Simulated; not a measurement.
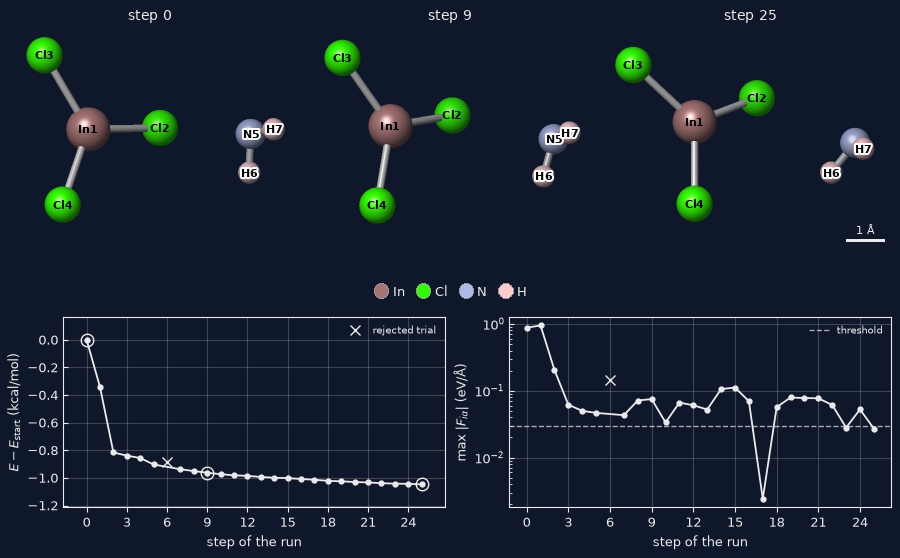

Frames of a relaxation of InNH$_{2}$Cl$_{3}$ (multiplicity 2), marked on the history of the run. The picture is a ball-and-stick view, seen at a tilt.

The run was meant to prepare an end point of a later path (reaction) calculation, from a guessed geometry; whether the relaxed structure still is that end point isn't judged here.

Level of theory: UKS B3LYP-D4/def2-SVP. Set-up: collinear spin; force threshold 0.03 eV/Å; at most 50 steps.

What happens along the run?

Answer. Over 24 accepted moves (25 points after the start) the energy falls by 1.05 kcal/mol. The largest force component goes from 0.88 to 0.027 eV/Å. The line search rejected the trial step at point 6 of the run, counted from 0. The forces were under the threshold at step 17 (counted from 0), but the run went on from there. The largest move after the best rigid fit is that of Cl4, 0.91 Å. Largest moves by element: Cl 0.91 Å, H 0.69 Å, N 0.33 Å, In 0.31 Å. Among the contacts that change: In1–Cl2 2.412 → 2.340 Å. From step 0 to 9: Cl2 moves most (0.49 Å), energy −0.96 kcal/mol. From step 9 to 25: Cl4 moves most (0.52 Å), energy −0.08 kcal/mol.

Limits of the set-up: the start holds two separate molecules, 2.9 Å apart at their closest, whose relative position is a soft coordinate.

The B3LYP-D4/def2-SVP relaxation behind this (7 atoms in its input) needed 83 s on 4 threads of Arm Neoverse V1, with a peak memory of 0.39 GiB. Command: `dft run input.yaml --threads 4 --pin off --max-ram 5120MiB --backend cpu --events-out ev --progress --plain --runs-dir out`. The host was shared, and the program was a development build.
